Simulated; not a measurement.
**BeF (charge +1): active-space calculation, by script**

A script is to give an active-space calculation; the system is BeF (charge +1).

Program: an electronic-structure code, driven from Python. The levels of theory stand in the script. These are calculated values, not measurements.

## (1) The system

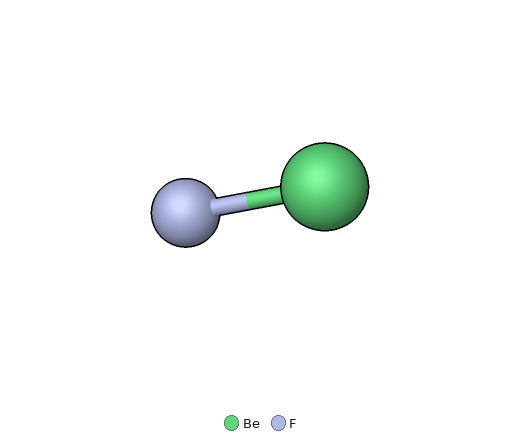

The starting structure, viewed from a chosen angle; beryllium green, fluorine light blue.

No structure file is read: the coordinates are typed or built in the script.

## (2) The code

cas_bef.py

```python
import logging
import sys

import dft as az

logging.basicConfig(stream=sys.stdout, format='[%(levelname)s] %(message)s')
log = logging.getLogger('run')
log.setLevel(logging.INFO)


def main() -> None:
    geometry_ang = [
        ('Be', (0.0, 0.0, 0.0)),
        ('F', (0.0, 0.0, 1.675)),
    ]
    geometry = az.Crystal.molecule()
    for symbol, xyz in geometry_ang:
        geometry = geometry.atom(symbol, xyz)

    setup = (
        geometry.calculation()
        .basis(gaussian='6-31G*')
        .charge(1)
        .correlation(active_electrons=2, active_orbitals=2)
    )
    for method in [None, 'sc_nevpt2']:
        summary = (setup if method is None else setup.correlation(method)).run(threads=1, backend='cpu').report
        space = summary['configurations']
        state = space['states'][0]
        print(method or 'casscf', f'total {summary["free_energy_ev"] / 27.211386246:.6f} Ha, active-space state {state["energy"]["hartree"]:.6f} Ha, mean field {summary["reference_energy_ev"] / 27.211386246:.6f} Ha')
        print('  determinants', state['n_determinants'], ' natural occupations', [round(n, 3) for n in space['natural_occupations']])


if __name__ == '__main__':
    main()
```

## (3) Launch

On the command line:

```console
$ python cas_bef.py
```

Log:

```text
casscf total -113.746056 Ha, active-space state -113.746056 Ha, mean field -113.720604 Ha
  determinants 4  natural occupations [1.965, 0.035]
sc_nevpt2 total -113.933744 Ha, active-space state -113.746056 Ha, mean field -113.720604 Ha
  determinants 4  natural occupations [1.965, 0.035]
```

It took 0.7 s on 1 thread of Arm Neoverse V2, shared host; peak memory 0.13 GiB.

Lines on the test bed's own set-up are left out of the output.

## (4) What each run gave

From the records of these 2 runs:

```csv
run,method,energy (eV),SCF cycles,CPU time (s)
1,not set,-3095.1879,11,0.15
2,sc_nevpt2,-3100.2951,12,0.17
```

## (5) Results

| quantity | value |
| --- | --- |
| natural occupations | 1.965, 0.035 |
| runs compared | 2 |

**Reading.** The natural occupations stay near whole numbers, so one determinant describes the state well. Both runs converged, in 11 to 12 cycles. Caveats:
- The geometry is a force-field or estimated start, not a minimum of this method, and the basis set is short of its limit. The active space starts as a window about the frontier orbitals and is then optimised, not chosen by chemistry.
- The spin state was assumed, and another may lie lower.
